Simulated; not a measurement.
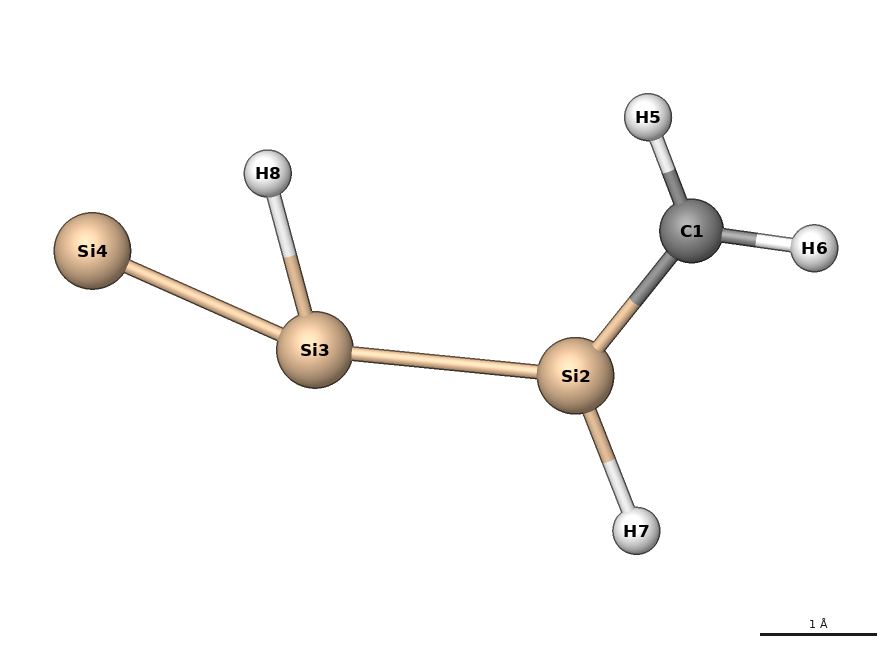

Orthographic view with a scale bar. Computed geometry: PBE0-D4/def2-TZVP optimisation. No frequency run is at hand to confirm it as a minimum.

Write Cartesian coordinates in Å in the frame of the picture: x to the right, y up, z towards the viewer, origin at the mean of the atomic positions.

```xyz
8
CH4Si3
C    1.62   0.47   0.43
Si   0.61  -0.79  -0.14
Si  -1.65  -0.57  -0.47
Si  -3.58   0.29  -0.53
H    1.24   1.45   0.66
H    2.68   0.32   0.57
H    1.14  -2.14  -0.46
H   -2.06   0.96  -0.06
```

A run of the PBE0-D4/def2-TZVP calculation behind this (8 atoms in its input) took 78 s on 2 threads of Intel Xeon Platinum 8259CL. The host was shared, and the program was a development build.
